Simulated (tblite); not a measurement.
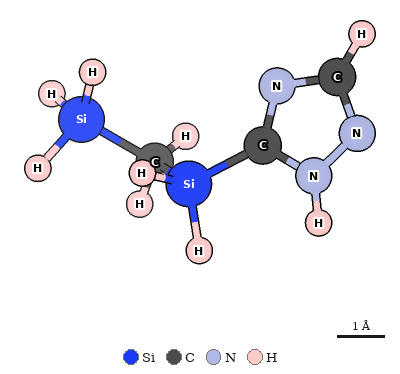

C₃H₉N₃Si₂, before the relaxation. The picture is a ball-and-stick view, seen at a tilt.

These are results of GFN2-xTB geometry optimisation, gas phase (tblite), not measurements.

```xyz
17

Si   -2.7236    0.7664   -0.3675
C    -1.4875   -0.6296   -0.4552
Si   -0.4097   -0.4711    1.0614
C     1.3351   -0.0825    0.6547
N     1.8085    0.8451   -0.1740
C     3.1644    0.7953   -0.1864
N     3.4689   -0.1871    0.6739
N     2.3951   -0.7351    1.2053
H    -2.0291    2.0428   -0.0561
H    -3.6520    0.3874    0.7497
H    -3.5711    0.8580   -1.5571
H    -2.1135   -1.5748   -0.4106
H    -0.9463   -0.6658   -1.3874
H    -0.4477   -1.7592    1.7471
H    -1.0136    0.5164    1.9952
H     3.8338    1.4243   -0.7492
H     2.3812   -1.5183    1.8958
```

### Where does the relaxation end?

After 142 geometry steps the energy has fallen by 17.5 kcal/mol. H15 moves most after the best rigid fit: 1.46 Å. Largest moves by element: H 1.46 Å, N 0.93 Å, Si 0.79 Å, C 0.49 Å. Some distances before and after: C2–H12 1.135 → 1.090 Å, Si3–C4 1.833 → 1.876 Å, Si1–C2 1.867 → 1.906 Å, N8–H17 1.044 → 1.007 Å. Among the angles between lasting bonds that change: N5–C6–N7 104.4° → 114.0°, C6–N7–N8 112.2° → 103.1°, Si1–C2–Si3 106.3° → 115.4°. Among other motions, torsion angles change about Si3–C4 by about 65°, C2–Si3 by about 45°. The run took 2.5 s on 1 thread of Intel(R) Xeon(R) Processor @ 2.50GHz (shared host).

History of the run:

| step | E − E(0), kcal/mol |
| --- | --- |
| 0 | 0.00 |
| 1 | -8.84 |
| 2 | -11.61 |
| 3 | -12.99 |
| 4 | -13.33 |
| 5 | -13.52 |
| 6 | -13.85 |
| 7 | -14.25 |
| 8 | -14.59 |
| 9 | -14.78 |
| 10 | -14.89 |
| 17 | -15.68 |
| 24 | -16.07 |
| 31 | -16.19 |
| 38 | -16.24 |
| 45 | -16.28 |
| 52 | -16.31 |
| 59 | -16.33 |
| 66 | -16.34 |
| 73 | -16.35 |
| 79 | -16.36 |
| 86 | -16.37 |
| 93 | -16.44 |
| 100 | -16.58 |
| 107 | -16.89 |
| 114 | -17.12 |
| 121 | -17.28 |
| 128 | -17.46 |
| 135 | -17.50 |
| 142 | -17.50 |

Final geometry:

```xyz
17

Si   -2.1986    1.0616   -0.3698
C    -1.6744   -0.7708   -0.3638
Si   -0.4228   -1.2511    0.9671
C     1.1607   -0.2981    0.6440
N     1.4808    0.2839   -0.4969
C     2.6833    0.8369   -0.2647
N     3.1363    0.6368    0.9509
N     2.1653   -0.0848    1.5212
H    -1.0402    1.9366   -0.5198
H    -2.8854    1.3595    0.8930
H    -3.1383    1.2783   -1.4749
H    -2.5612   -1.3962   -0.2615
H    -1.2415   -1.0036   -1.3368
H    -0.0880   -2.6834    0.9442
H    -0.8549   -0.8984    2.3289
H     3.2275    1.3930   -1.0001
H     2.2443   -0.3881    2.4785
```

After the run, drawn alike:

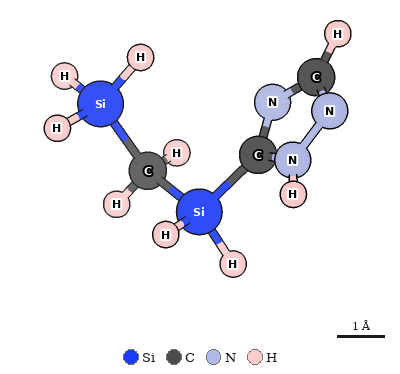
